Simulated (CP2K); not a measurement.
**CH7BFNOSi (SMILES CBO[SiH](N)F): AM1**

What is the energy change on altering one bond length of CH7BFNOSi at AM1? 

The results are computed with CP2K 2026.2.

6 further runs of the same task are left out: 2 that didn't finish, 4 set aside as unsound or not needed.

## 1. The structure to begin with

The species is CH7BFNOSi (13 atoms), meant as a singlet with charge 0. SMILES: `CBO[SiH](N)F`. Geometry: a rough force-field guess. This is one conformer, not always the lowest.

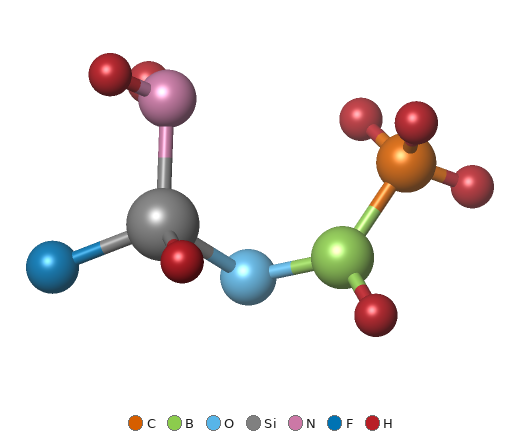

Viewed from a chosen angle; carbon orange, boron green, oxygen blue, silicon grey, nitrogen pink, fluorine blue, hydrogen red.

## 2. Energy and gradient at AM1

File calc.inp:

```
&GLOBAL
  PROJECT calc
  RUN_TYPE ENERGY_FORCE
  PRINT_LEVEL MEDIUM
&END GLOBAL
&FORCE_EVAL
  METHOD QUICKSTEP
  &DFT
    CHARGE 0
    MULTIPLICITY 1
    # Quickstep
    &QS
      METHOD AM1
      EPS_DEFAULT 1.0E-10
      &SE
        &COULOMB
          CUTOFF [angstrom] 50
          RC_RANGE [angstrom] 0
        &END COULOMB
        &EXCHANGE
          CUTOFF [angstrom] 50
          RC_RANGE [angstrom] 0
        &END EXCHANGE
      &END SE
    &END QS
    # isolated system
    &POISSON
      PERIODIC NONE
      POISSON_SOLVER ANALYTIC
    &END POISSON
    &SCF
      SCF_GUESS ATOMIC
      EPS_SCF 1.0E-07
      MAX_SCF 80
      ADDED_MOS 4
      &DIAGONALIZATION
        ALGORITHM STANDARD
      &END DIAGONALIZATION
      &MIXING
        METHOD DIRECT_P_MIXING
        ALPHA 0.4
      &END MIXING
    &END SCF
    # extra output
    &PRINT
      &MOMENTS
        PERIODIC F
        REFERENCE COM
        MAX_MOMENT 1
      &END MOMENTS
      &MO ON
        ENERGIES T
        OCCUPATION_NUMBERS T
        NDIGITS 6
        &EACH
          QS_SCF 0
        &END EACH
        ADD_LAST NUMERIC
      &END MO
      &HIRSHFELD OFF
      &END HIRSHFELD
    &END PRINT
  &END DFT
  # structure
  &SUBSYS
    # vacuum box
    &CELL
      ABC [angstrom] 19.3 22 19.7
      PERIODIC NONE
    &END CELL
    &COORD
      C      9.322350     8.915200     9.543100
      B      8.617550    10.007300    10.528700
      O      8.024450    11.264900    10.010600
      Si     9.376250    12.455300    10.171300
      N     10.576950    12.139300     8.933700
      F      8.641350    13.991600     9.923700
      H      8.736250     8.008400     9.582000
      H      9.282250     9.371900     8.488000
      H     10.332450     8.797100     9.867000
      H      8.526950     9.743100    11.700300
      H      9.885950    12.405400    11.543400
      H     11.275550    12.942200     9.044000
      H     10.069950    12.256700     7.999700
    &END COORD
  &END SUBSYS
  # extra output
  &PRINT
    &FORCES ON
    &END FORCES
  &END PRINT
&END FORCE_EVAL
```

Run with:

```sh
OMP_NUM_THREADS=1 cp2k.psmp -i calc.inp > calc.out 2>&1
```

The program printed:

```text
CP2K| version string:                                       CP2K version 2026.2
[...]
 GLOBAL| Method name                                                        CP2K
[...]
 GLOBAL| Run type                                                   ENERGY_FORCE
[...]
                             - Atoms:                                         13
[...]
                             - Spherical basis functions:                     31
[...]
 Number of electrons:                                                         36
[...]
     1 P_Mix/Diag. 0.40E+00    0.0     0.82200675       -42.9586684163 -4.30E+01
[...]
    19 DIIS/Diag.  0.58E-07    0.0     0.00000009       -51.2162552852 -5.68E-14
  *** SCF run converged in    19 steps ***
  Core-core repulsion energy [eV]:                           2862.49264633606708
  Core Hamiltonian energy [eV]:                             -2288.76080976714411
  Two-electron integral energy [eV]:                        -3934.79403765763936
  Electronic energy [eV]:                                   -4256.15782859596311
  Total energy [eV]:                                        -1393.66518225989648
  Atomic reference energy [eV]:                              1386.22037894677283
  Heat of formation [kcal/mol]:                              -171.68125650363859
[...]
 SE_DIPOLE| Moment [Debye]         -2.19214299       0.11754940       0.06237094
 SE_DIPOLE| Derivative [a.u.]       0.00000000       0.00000000       0.00000000
 ENERGY| Total FORCE_EVAL ( QS ) energy [hartree]            -51.216255285160997
 FORCES| Atomic forces [hartree/bohr]
 FORCES|   Atom     x               y               z               |f|
 FORCES|      1 -4.75181916E-02  8.13087525E-02 -6.09733589E-04   9.41778294E-02
 FORCES|      2 -1.01369277E-02 -6.19342335E-07 -4.96565323E-02   5.06806521E-02
 FORCES|      3  5.84416631E-02 -5.55744829E-02  2.90759232E-02   8.57284109E-02
 FORCES|      4 -4.62095284E-02  5.48952197E-02 -1.02255953E-02   7.24801246E-02
 FORCES|      5 -2.19862118E-02  7.06934221E-02 -1.52446034E-02   7.55867142E-02
 FORCES|      6  3.48188855E-02 -7.43863182E-02  1.05862774E-02   8.28115233E-02
 FORCES|      7 -8.88892806E-03 -1.39600396E-02  3.18300725E-03   1.68531090E-02
 FORCES|      8  2.20817057E-03 -1.14066602E-02  1.98187450E-02   2.29732577E-02
 FORCES|      9  2.44610201E-02 -4.46316353E-03  9.22216696E-03   2.65199868E-02
 FORCES|     10 -1.97973505E-03  9.19493247E-03 -8.11353630E-03   1.24215782E-02
 FORCES|     11  1.03174612E-03  1.80336761E-04 -5.81684573E-03   5.91039048E-03
 FORCES|     12 -2.05980912E-02 -4.47264619E-02 -1.76974079E-02   5.23252903E-02
 FORCES|     13  3.63561283E-02 -1.17549179E-02  3.54781347E-02   5.21406195E-02
[...]
```

Run time: 0.29 s. Hardware: 1 thread of Arm Neoverse V1, shared host.

## 3. The distorted shape, same level

File calc.inp:

```
&GLOBAL
  PROJECT_NAME calc
  RUN_TYPE ENERGY_FORCE
  PRINT_LEVEL MEDIUM
&END

&FORCE_EVAL
  METHOD Quickstep
  &DFT
    &QS
      METHOD AM1
      EPS_DEFAULT 1.0E-10
      &SE
        &COULOMB
          CUTOFF [angstrom] 50
          RC_RANGE [angstrom] 0
        &END
        &EXCHANGE
          CUTOFF [angstrom] 50
          RC_RANGE [angstrom] 0
        &END
      &END
    &END
    &POISSON
      PERIODIC NONE
      POISSON_SOLVER ANALYTIC
    &END
    &SCF
      SCF_GUESS ATOMIC
      EPS_SCF 1.0E-07
      MAX_SCF 80
      ADDED_MOS 4
      &DIAGONALIZATION
        ALGORITHM STANDARD
      &END
      &MIXING
        METHOD DIRECT_P_MIXING
        ALPHA 0.4
      &END
    &END
    &PRINT
      &MOMENTS
        PERIODIC F
        REFERENCE COM
        MAX_MOMENT 1
      &END
      &MO ON
        ENERGIES T
        OCCUPATION_NUMBERS T
        NDIGITS 6
        &EACH
          QS_SCF 0
        &END
        ADD_LAST NUMERIC
      &END
      &HIRSHFELD OFF
      &END
    &END
  &END
  &SUBSYS
    &CELL
      ABC 19.3 22.3 19.7
      PERIODIC NONE
    &END
    &COORD
      C      9.322350     8.911578     9.543100
      B      8.617550    10.003678    10.528700
      O      8.024450    11.261278    10.010600
      Si     9.376250    12.451678    10.171300
      N     10.576950    12.135678     8.933700
      F      8.494377    14.295223     9.874182
      H      8.736250     8.004777     9.582000
      H      9.282250     9.368278     8.488000
      H     10.332450     8.793478     9.867000
      H      8.526950     9.739478    11.700300
      H      9.885950    12.401778    11.543400
      H     11.275550    12.938578     9.044000
      H     10.069950    12.253078     7.999700
    &END
  &END
  &PRINT
    &FORCES ON
    &END
  &END
&END
```

Run with:

```sh
OMP_NUM_THREADS=1 cp2k.psmp -i calc.inp > calc.out 2>&1
```

The program printed:

```text
CP2K| version string:                                       CP2K version 2026.2
[...]
 GLOBAL| Method name                                                        CP2K
[...]
 GLOBAL| Run type                                                   ENERGY_FORCE
[...]
                             - Atoms:                                         13
[...]
                             - Spherical basis functions:                     31
[...]
 Number of electrons:                                                         36
[...]
     1 P_Mix/Diag. 0.40E+00    0.0     0.82200361       -43.0393117733 -4.30E+01
[...]
    19 DIIS/Diag.  0.47E-07    0.0     0.00000007       -51.1402384233 -1.42E-14
  *** SCF run converged in    19 steps ***
  Core-core repulsion energy [eV]:                           2783.86300354184323
  Core Hamiltonian energy [eV]:                             -2284.19268902161730
  Two-electron integral energy [eV]:                        -3782.53394554709939
  Electronic energy [eV]:                                   -4175.45966179516745
  Total energy [eV]:                                        -1391.59665825332399
  Atomic reference energy [eV]:                              1386.22037894677283
  Heat of formation [kcal/mol]:                              -123.97995592927818
[...]
 SE_DIPOLE| Moment [Debye]         -2.73654463       1.22473824      -0.01182659
 SE_DIPOLE| Derivative [a.u.]       0.00000000       0.00000000       0.00000000
 ENERGY| Total FORCE_EVAL ( QS ) energy [hartree]            -51.140238423340364
 FORCES| Atomic forces [hartree/bohr]
 FORCES|   Atom     x               y               z               |f|
 FORCES|      1 -4.77585755E-02  8.17306178E-02 -7.22594901E-04   9.46641303E-02
 FORCES|      2 -8.04652509E-03 -2.42592685E-03 -4.83773170E-02   4.91018990E-02
 FORCES|      3  5.76020835E-02 -4.98309144E-02  2.73937560E-02   8.09415711E-02
 FORCES|      4 -5.50293502E-02  6.90240377E-02 -1.54761392E-02   8.96217499E-02
 FORCES|      5 -2.73627922E-02  7.56652663E-02 -1.24538494E-02   8.14189983E-02
 FORCES|      6  4.96163475E-02 -1.01427440E-01  1.46408720E-02   1.13858081E-01
 FORCES|      7 -8.93015452E-03 -1.39862694E-02  3.20861600E-03   1.69014381E-02
 FORCES|      8  2.20679369E-03 -1.14622592E-02  1.97442073E-02   2.29365875E-02
 FORCES|      9  2.44787703E-02 -4.45252159E-03  9.30660587E-03   2.65640369E-02
 FORCES|     10 -2.11044782E-03  9.40642833E-03 -8.09593314E-03   1.25888450E-02
 FORCES|     11 -7.14729674E-04  3.98373486E-03 -6.30792432E-03   7.49472423E-03
 FORCES|     12 -2.00434899E-02 -4.42910233E-02 -1.76564723E-02   5.17222123E-02
 FORCES|     13  3.60920699E-02 -1.19337301E-02  3.47961731E-02   5.15346979E-02
[...]
```

Run time: 0.26 s. Hardware: 1 thread of Arm Neoverse V1, shared host.

## 4. Results

At AM1:

| quantity | value |
| --- | --- |
| first shape: total energy | -51.21626 Eh |
| first shape: dipole moment | 2.20 D |
| first shape: HOMO energy | -10.50 eV |
| first shape: LUMO energy | 0.69 eV |
| first shape: HOMO–LUMO gap | 11.19 eV |
| first shape: heat of formation at this unrelaxed shape | -171.7 kcal/mol |
| first shape: largest force on an atom | 4.843 eV/Å |
| distorted shape: total energy | -51.14024 Eh |
| distorted shape: dipole moment | 3.00 D |
| distorted shape: HOMO energy | -10.65 eV |
| distorted shape: LUMO energy | 0.25 eV |
| distorted shape: HOMO–LUMO gap | 10.90 eV |
| distorted shape: heat of formation at this unrelaxed shape | -124.0 kcal/mol |
| distorted shape: largest force on an atom | 5.855 eV/Å |
| energy change with the Si4–F6 bond stretched from 1.721 to 2.065 Å | 2.069 eV |

In words: With the Si4–F6 bond stretched from 1.721 to 2.065 Å the energy rises by 2.07 eV (48 kcal/mol). The first shape isn't relaxed at this level, so the change isn't measured from a minimum. The largest force (first shape) is 4.84 eV/Å: the shape isn't a stationary point for this species at this level.
